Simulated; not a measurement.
## Electronic structure of CH6BNaOSi in real space

```csv
atom,x (Å),y (Å),z (Å)
C,-1.3867,1.3045,2.0154
B,-1.5918,0.0403,1.2994
Na,-2.2351,2.0114,-0.1144
O,-1.2078,-0.0341,-0.1175
Si,-1.0057,-1.4539,-0.9583
H,-1.7268,1.4546,3.0381
H,-0.6058,2.0201,1.7198
H,-2.1585,-0.9393,1.7202
H,-2.2181,-2.3171,-0.8935
H,-0.7703,-1.0811,-2.3817
H,0.1630,-2.2368,-0.4739
```

Geometry: B3LYP/6-31G*.

All numbers below come from isolated molecule in a Gaussian basis; Kohn-Sham density functional theory, functional PBE0.

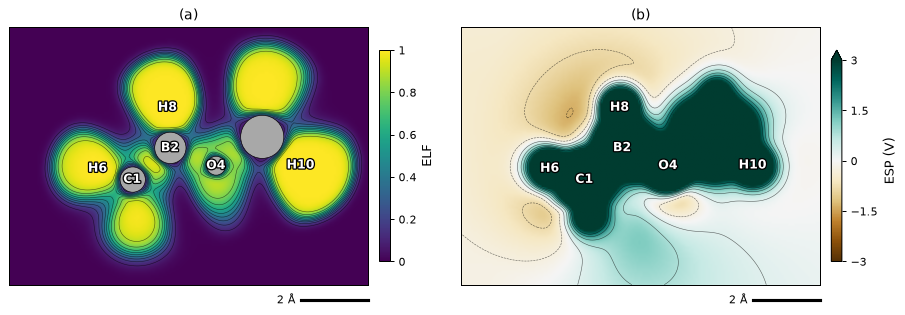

Figure 1. (a) ELF; (b) electrostatic potential on the plane of atoms B2, C1 and H6. Grey discs cover the atomic cores in the ELF map.

Q: What does the map show?

A: The plane passes through C, B, O and H nuclei.
C–B (1.47 Å): the ELF peaks at about 0.95 between the atoms (localised, covalent bonding).
B–O (1.47 Å): the ELF peaks at about 0.90 between the atoms, as expected for a polar covalent bond.
C–H (1.09 Å): the ELF climbs to about 1 towards the hydrogen, as it does in any bond to H: a covalent bond by its length.
In this plane, outside the dense part of the molecule, the potential is most negative (−1.4 V) near H8.

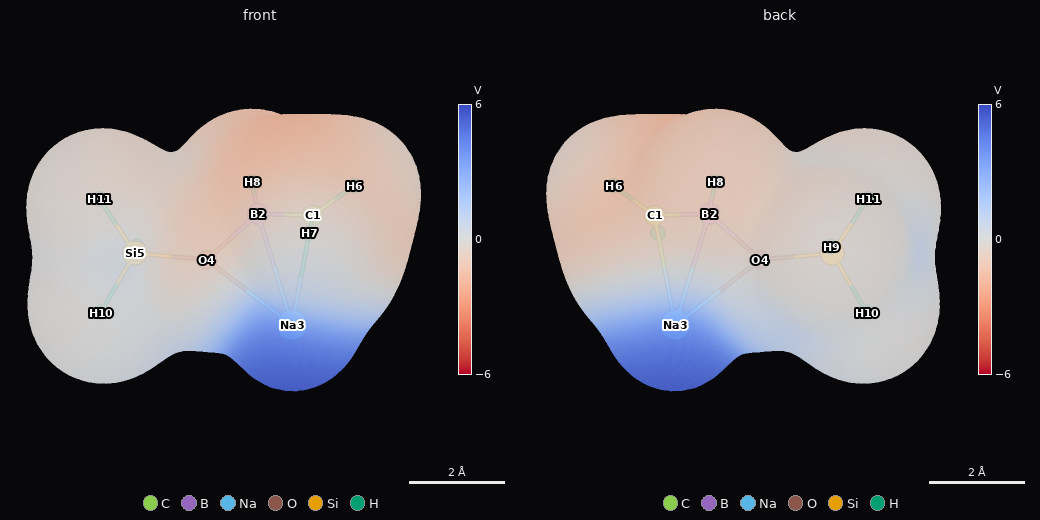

Figure 2. The molecular electrostatic potential painted on the density surface at 0.001 e/bohr³, seen from the front and from behind; red is negative and blue positive.

Q: Which sites attract a positive test charge, and which a negative one?

A: A positive charge is drawn to the negative regions and a negative charge to the positive ones. The most negative region (about −1.7 V) lies over C1, the most positive (about +5.2 V) over Na3.

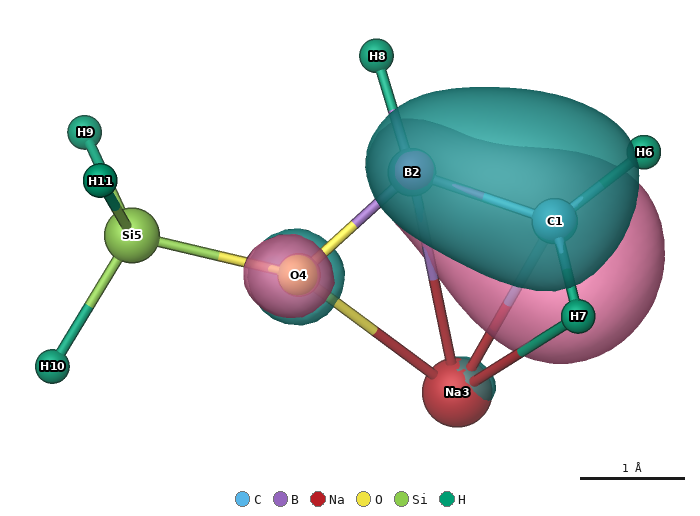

Figure 3. The HOMO at ±0.15 Å⁻³ᐟ² (teal and pink are the two phases), seen at a tilt.

Q: Describe this orbital and give its energy.

A: It lies mainly on C1 (about 50 %), B2 (about 20 %) and Na3 (about 10 %). Its energy is −5.09 eV.

Run time: the run behind this (11 atoms in its input) took 11 s of wall time on 2 threads of Arm Neoverse V1. Command: `dft run input.yaml --threads 2 --pin off --max-ram 4350MiB --events-out events.jsonl --progress --plain --runs-dir runs`. The host was shared, and the program was a development build.
